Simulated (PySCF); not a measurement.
```yaml
atoms:
  - { symbol: N, position_ang: [2.4854, -0.8649, -0.1025] }
  - { symbol: Si, position_ang: [1.6743, 0.2511, 0.9366] }
  - { symbol: Si, position_ang: [0.0065, 1.1997, -0.3582] }
  - { symbol: C, position_ang: [-1.2952, -0.0936, -0.9351] }
  - { symbol: C, position_ang: [-2.1603, -0.5200, 0.2018] }
  - { symbol: F, position_ang: [-3.0906, -1.4339, -0.1456] }
  - { symbol: F, position_ang: [-1.4648, -1.0790, 1.2117] }
  - { symbol: F, position_ang: [-2.8427, 0.5020, 0.7505] }
  - { symbol: H, position_ang: [2.7965, -0.5621, -1.0119] }
  - { symbol: H, position_ang: [3.1672, -1.4931, 0.2924] }
  - { symbol: H, position_ang: [1.2524, -0.5719, 2.0688] }
  - { symbol: H, position_ang: [2.5414, 1.3226, 1.4705] }
  - { symbol: H, position_ang: [-0.7636, 2.2627, 0.2944] }
  - { symbol: H, position_ang: [0.4518, 1.7635, -1.6456] }
  - { symbol: H, position_ang: [-0.8144, -0.9849, -1.3349] }
  - { symbol: H, position_ang: [-1.9514, 0.3107, -1.7043] }
```

Geometry: GFN2-xTB.

Theory: B3LYP/def2-SVPD, SCF density, gas phase in PySCF.

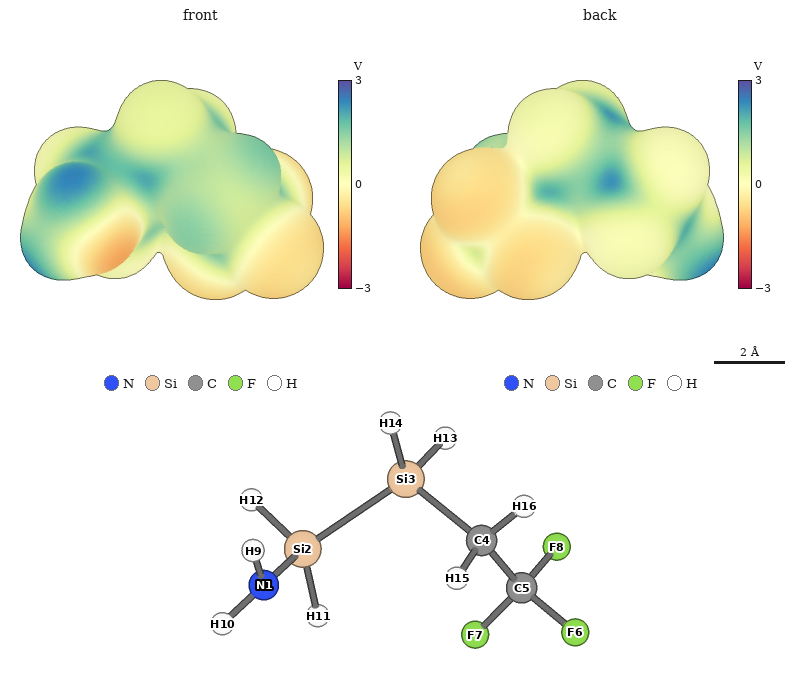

C₂H₈F₃NSi₂. The electrostatic potential painted on the density surface at 0.004 e/bohr³, seen from the front and from behind; red is negative and blue positive. The bare structure is drawn below in the same view.

Describe the electrostatic potential map.

The most negative region (about −1.2 V) lies over N1, the most positive (about +2.3 V) over H9 and H10. N1 is a likely acceptor of a hydrogen bond.

Time and hardware: the TDDFT B3LYP/def2-SVPD run behind this (16 atoms in its input) needed 1.9 min on one thread of Arm Neoverse N1, with a peak memory of 0.96 GiB. The host was shared with other jobs, which can slow a run.
